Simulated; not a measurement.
C$_{6}$H$_{5}$NO$_{2}$: geometry relaxation

The run: geometry relaxation of C$_{6}$H$_{5}$NO$_{2}$, SMILES O=[N+]([O-])c1ccccc1. Method and program: RKS PBE-D4/def2-SVP.

The geometry comes from this level: GFN2-xTB.

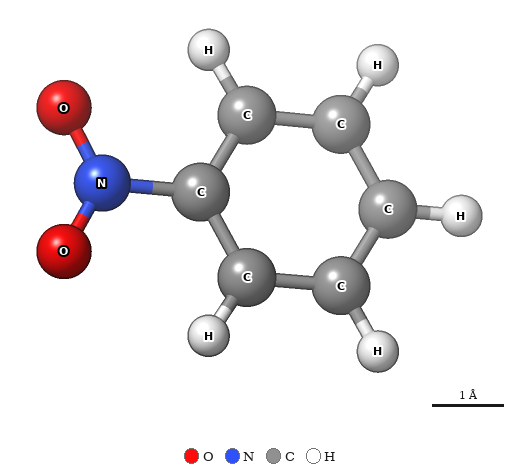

**Figure 1.** The input geometry (ball-and-stick view, seen at a tilt). Bond lengths as drawn: C–C 1.38 to 1.39 Å, C–H 1.08 Å, C–N 1.44 Å and N–O 1.21 Å.

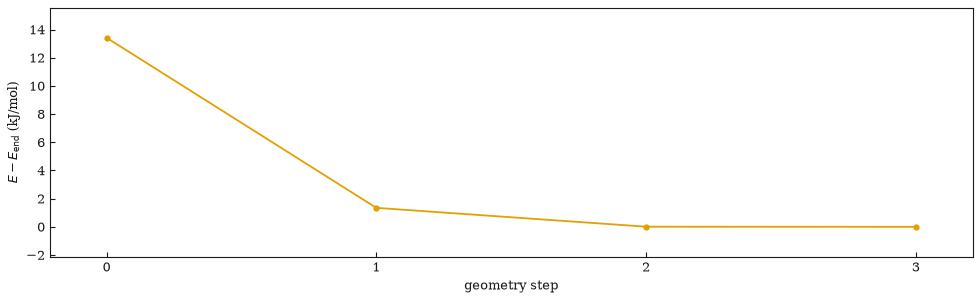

**Figure 2.** Progress of the relaxation, step by step (the first geometry is step 0 here and step 1 in the log).

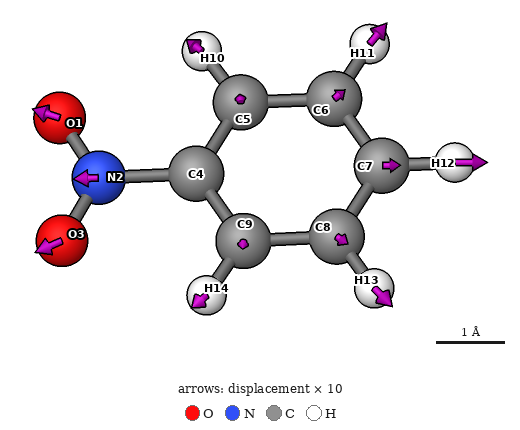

**Figure 3.** The starting structure with the displacements as pink arrows, magnified 10 times (ball-and-stick view, seen at a tilt). The two geometries are laid on each other by the best rigid fit. Over 3 geometry steps the energy falls by 13.4 kJ/mol. The largest force component goes from 1.5 to 0.01 eV/Å. H12 moves most after the best rigid fit: 0.050 Å. Largest moves by element: H 0.050 Å, O 0.046 Å, N 0.040 Å, C 0.029 Å. Distances before and after: N2–C4 1.443 → 1.486 Å, C5–C6 1.382 → 1.401 Å, C5–H10 1.079 → 1.098 Å, C6–C7 1.387 → 1.406 Å. (Atoms are counted from 1 in the order of the input.)

These pictures come from the run below.

The input:
```yaml
crystal:
  periodic: [false, false, false]
  atoms:
    - { symbol: O, position_ang: [2.11644, -1.15493, -0.42317] }
    - { symbol: "N", position_ang: [1.62306, -0.07001, -0.20071] }
    - { symbol: O, position_ang: [2.24582, 0.96697, -0.11637] }
    - { symbol: C, position_ang: [0.19244, -0.00814, -0.0255] }
    - { symbol: C, position_ang: [-0.55537, -1.17579, -0.1125] }
    - { symbol: C, position_ang: [-1.92539, -1.10983, 0.05588] }
    - { symbol: C, position_ang: [-2.53471, 0.10884, 0.31586] }
    - { symbol: C, position_ang: [-1.78001, 1.26949, 0.40242] }
    - { symbol: C, position_ang: [-0.40966, 1.21737, 0.23186] }
    - { symbol: H, position_ang: [-0.05321, -2.11018, -0.31039] }
    - { symbol: H, position_ang: [-2.51822, -2.00872, -0.01389] }
    - { symbol: H, position_ang: [-3.60453, 0.15465, 0.45108] }
    - { symbol: H, position_ang: [-2.25972, 2.21459, 0.60484] }
    - { symbol: H, position_ang: [0.20285, 2.10373, 0.29188] }
basis:
  gaussian: { orbitals: def2-SVP }
hamiltonian:
  xc: pbe
  dispersion: d4
relax:
  f_tol: 0.03
  max_steps: 200
```

Run as:
```bash
dft run input.yaml --threads 4 --pin off --max-ram 10240MiB --backend cpu --events-out ev --progress --plain --runs-dir out
```

The program's output:
```
The last accepted step is kept in [file] (removed where the run ends without a failure and the disk answers)
Engine: dft, aarch64-unknown-linux-gnu
Functional definition: PBE
  parameter kappa = 0.804
  parameter beta = 0.06672455060314922
  exchange = pbe_x(kappa = kappa, mu = beta*pi^2/3)
  correlation = pbe_c(beta = beta)
1696 factors; their error is unknown
mean field evaluation 1: about -11850.4162 eV, gradient 7.3e1 eV
mean field evaluation 2: about -11831.4106 eV, gradient 1.2e2 eV
mean field evaluation 4: about -11862.3937 eV, gradient 1.1e1 eV
mean field evaluation 8: about -11862.7228 eV, gradient 2.1e-1 eV
mean field evaluation 16: about -11862.6116 eV, gradient 2.2e-3 eV
mean field -11862.61155358 eV, -435.9429338273 hartree, gradient 3.4e-5 eV, S^2 0.000000; 0 other end points of the search recorded, 0 dependent functions left out
the calculation of the forces begins
reference -11862.61158250 eV, -435.9429348901 hartree; 32, 32 occupied and 119, 119 virtual orbitals, 1696 factors
relax step   1: F+E_penalty+E_count = -11863.01080076 eV  Δ(F+E_penalty+E_count) = +0.000e0 eV  max|allowed force component| = 1.512e0 eV/Å  Δτ_max = 0.0000 Å  (34 SCF iters, accepted)
these checks for a lower state are left out or cut short: starts, cluster_reference, orbital_swaps, neighbouring_geometries, increment
1696 factors; their error is unknown
mean field -11862.74027427 eV, -435.9476642252 hartree, gradient 1.6e-5 eV, S^2 0.000000; 0 other end points of the search recorded, 0 dependent functions left out
the calculation of the forces begins
reference -11862.74030367 eV, -435.9476653058 hartree; 32, 32 occupied and 119, 119 virtual orbitals, 1696 factors
relax step   2: F+E_penalty+E_count = -11863.13590339 eV  Δ(F+E_penalty+E_count) = -1.251e-1 eV  max|allowed force component| = 4.908e-1 eV/Å  Δτ_max = 0.0367 Å  (36 SCF iters, accepted)
these checks for a lower state are left out or cut short: starts, cluster_reference, orbital_swaps, neighbouring_geometries, increment
1696 factors; their error is unknown
mean field evaluation 32: about -11862.7553 eV, gradient 4.2e-1 eV
mean field -11862.75569836 eV, -435.9482310500 hartree, gradient 1.5e-5 eV, S^2 0.000000; 0 other end points of the search recorded, 0 dependent functions left out
the calculation of the forces begins
reference -11862.75572793 eV, -435.9482321369 hartree; 32, 32 occupied and 119, 119 virtual orbitals, 1696 factors
relax step   3: F+E_penalty+E_count = -11863.14975602 eV  Δ(F+E_penalty+E_count) = -1.385e-2 eV  max|allowed force component| = 5.123e-2 eV/Å  Δτ_max = 0.0156 Å  (35 SCF iters, accepted)
these checks for a lower state are left out or cut short: starts, cluster_reference, orbital_swaps, neighbouring_geometries, increment
1696 factors; their error is unknown
mean field -11862.75578639 eV, -435.9482342852 hartree, gradient 1.6e-5 eV, S^2 0.000000; 0 other end points of the search recorded, 0 dependent functions left out
the calculation of the forces begins
reference -11862.75581597 eV, -435.9482353723 hartree; 32, 32 occupied and 119, 119 virtual orbitals, 1696 factors
relax step   4: F+E_penalty+E_count = -11863.14985983 eV  Δ(F+E_penalty+E_count) = -1.038e-4 eV  max|allowed force component| = 1.014e-2 eV/Å  Δτ_max = 0.0015 Å  (37 SCF iters, accepted)
1696 factors; their error is unknown
mean field evaluation 64: about -11862.7558 eV, gradient 4.3e-2 eV
mean field -11862.75578639 eV, -435.9482342852 hartree, gradient 2.3e-5 eV, S^2 0.000000; 1 other end points of the search recorded, 0 dependent functions left out
the calculation of the forces begins
reference -11862.75581597 eV, -435.9482353723 hartree; 32, 32 occupied and 119, 119 virtual orbitals, 1696 factors
Total energy: -11863.14988942 eV, -435.9627173043 hartree
Atom 0 at     2.156704    -1.175397    -0.431957 Å, force     0.007002     0.006092    -0.001460 eV/Å
Atom 1 at     1.662290    -0.071534    -0.206383 Å, force    -0.010144    -0.000197     0.005543 eV/Å
Atom 2 at     2.288427     0.984033    -0.119361 Å, force     0.006248    -0.006212    -0.003255 eV/Å
Atom 3 at     0.188569    -0.008139    -0.023320 Å, force    -0.008014     0.000780    -0.001958 eV/Å
Atom 4 at    -0.555021    -1.191778    -0.115756 Å, force    -0.000702    -0.000392     0.000695 eV/Å
Atom 5 at    -1.943651    -1.123918     0.057999 Å, force    -0.004191    -0.001791     0.002483 eV/Å
Atom 6 at    -2.563659     0.110249     0.318601 Å, force     0.005722     0.000325    -0.004717 eV/Å
Atom 7 at    -1.796735     1.284802     0.406574 Å, force    -0.003991     0.001522     0.002922 eV/Å
Atom 8 at    -0.407116     1.233158     0.235164 Å, force    -0.000667     0.000266     0.000834 eV/Å
Atom 9 at    -0.031493    -2.134963    -0.320734 Å, force     0.003588     0.002113     0.000211 eV/Å
Atom 10 at    -2.546914    -2.041537    -0.009955 Å, force     0.000782     0.000626    -0.001411 eV/Å
Atom 11 at    -3.654833     0.157285     0.453477 Å, force     0.000323    -0.000328     0.002110 eV/Å
Atom 12 at    -2.285202     2.249265     0.610976 Å, force     0.000720    -0.000301    -0.001532 eV/Å
Atom 13 at     0.228426     2.126513     0.295964 Å, force     0.003324    -0.002503    -0.000466 eV/Å
Dipole moment:    -0.859345     0.036992     0.106573 e Å
```

Trajectory as extended XYZ (Å, eV, eV/Å), 4 frames, from step=1 to step=4:
```
14
Properties=species:S:1:pos:R:3:forces:R:3 step=1 energy=-11863.01080
O     2.1164   -1.1549   -0.4232    0.6128  -1.5123  -0.2971
N     1.6231   -0.0700   -0.2007   -0.0491   0.0105  -0.0047
O     2.2458    0.9670   -0.1164    0.7887   1.4438   0.1294
C     0.1924   -0.0081   -0.0255   -0.7094   0.0334   0.1118
C    -0.5554   -1.1758   -0.1125    0.2354  -0.1392  -0.0658
C    -1.9254   -1.1098    0.0559   -0.0925  -0.0522   0.0170
C    -2.5347    0.1088    0.3159   -0.2374   0.0144   0.0165
C    -1.7800    1.2695    0.4024   -0.0847   0.0542   0.0310
C    -0.4097    1.2174    0.2319    0.2523   0.1177  -0.0274
H    -0.0532   -2.1102   -0.3104    0.3643  -0.5691  -0.1342
H    -2.5182   -2.0087   -0.0139   -0.4120  -0.6383  -0.0425
H    -3.6045    0.1547    0.4511   -0.7681   0.0327   0.0928
H    -2.2597    2.2146    0.6048   -0.3333   0.6697   0.1394
H     0.2029    2.1037    0.2919    0.4329   0.5348   0.0338
14
Properties=species:S:1:pos:R:3:forces:R:3 step=2 energy=-11863.13590
O     2.1452   -1.1698   -0.4287    0.1081  -0.3498  -0.0732
N     1.6473   -0.0709   -0.2048    0.2916  -0.0128  -0.0172
O     2.2763    0.9792   -0.1175    0.1488   0.3382   0.0267
C     0.1959   -0.0084   -0.0249   -0.4908   0.0248   0.0503
C    -0.5545   -1.1856   -0.1157    0.0947  -0.0817  -0.0166
C    -1.9377   -1.1198    0.0584   -0.0214   0.0077  -0.0052
C    -2.5556    0.1099    0.3172   -0.0709   0.0027   0.0194
C    -1.7913    1.2800    0.4057   -0.0227  -0.0037  -0.0092
C    -0.4074    1.2272    0.2335    0.1052   0.0686   0.0071
H    -0.0413   -2.1288   -0.3198    0.1112  -0.1388  -0.0332
H    -2.5372   -2.0329   -0.0089   -0.1042  -0.1677  -0.0145
H    -3.6412    0.1567    0.4523   -0.1938   0.0079   0.0244
H    -2.2767    2.2397    0.6086   -0.0832   0.1760   0.0370
H     0.2180    2.1214    0.2960    0.1274   0.1285   0.0039
14
Properties=species:S:1:pos:R:3:forces:R:3 step=3 energy=-11863.14976
O     2.1566   -1.1758   -0.4322    0.0155   0.0201   0.0018
N     1.6628   -0.0716   -0.2063   -0.0189   0.0010   0.0007
O     2.2884    0.9845   -0.1195    0.0129  -0.0215  -0.0043
C     0.1895   -0.0082   -0.0236   -0.0421   0.0013   0.0085
C    -0.5548   -1.1922   -0.1157   -0.0006   0.0512   0.0066
C    -1.9433   -1.1239    0.0580   -0.0141   0.0019   0.0004
C    -2.5636    0.1103    0.3183    0.0186  -0.0013   0.0007
C    -1.7964    1.2848    0.4065   -0.0144  -0.0002   0.0002
C    -0.4069    1.2335    0.2354   -0.0067  -0.0504  -0.0081
H    -0.0329   -2.1352   -0.3201    0.0233  -0.0239  -0.0069
H    -2.5469   -2.0413   -0.0108    0.0022  -0.0003   0.0012
H    -3.6545    0.1571    0.4545   -0.0038   0.0005  -0.0017
H    -2.2852    2.2492    0.6101    0.0021  -0.0003   0.0012
H     0.2271    2.1267    0.2967    0.0261   0.0219  -0.0003
14
Properties=species:S:1:pos:R:3:forces:R:3 step=4 energy=-11863.14986
O     2.1567   -1.1754   -0.4320    0.0070   0.0061  -0.0015
N     1.6623   -0.0715   -0.2064   -0.0101  -0.0002   0.0055
O     2.2884    0.9840   -0.1194    0.0062  -0.0062  -0.0033
C     0.1886   -0.0081   -0.0233   -0.0080   0.0008  -0.0020
C    -0.5550   -1.1918   -0.1158   -0.0007  -0.0004   0.0007
C    -1.9437   -1.1239    0.0580   -0.0042  -0.0018   0.0025
C    -2.5637    0.1102    0.3186    0.0057   0.0003  -0.0047
C    -1.7967    1.2848    0.4066   -0.0040   0.0015   0.0029
C    -0.4071    1.2332    0.2352   -0.0007   0.0003   0.0008
H    -0.0315   -2.1350   -0.3207    0.0036   0.0021   0.0002
H    -2.5469   -2.0415   -0.0100    0.0008   0.0006  -0.0014
H    -3.6548    0.1573    0.4535    0.0003  -0.0003   0.0021
H    -2.2852    2.2493    0.6110    0.0007  -0.0003  -0.0015
H     0.2284    2.1265    0.2960    0.0033  -0.0025  -0.0005
```

Summary:

| quantity | value |
| --- | --- |
| outcome | converged |
| total energy | −11863.1499 eV |
| mean-field energy | −11862.7558 eV |
| SCF solution under orbital rotations | stable |
| largest force (length of the vector) at the end | 0.012 eV/Å |
| hardware | 4 threads of Arm Neoverse V2, 112 GiB of memory available, shared host |
| wall time | 11 s (CPU time 41 s) |
| peak memory | 0.21 GiB |
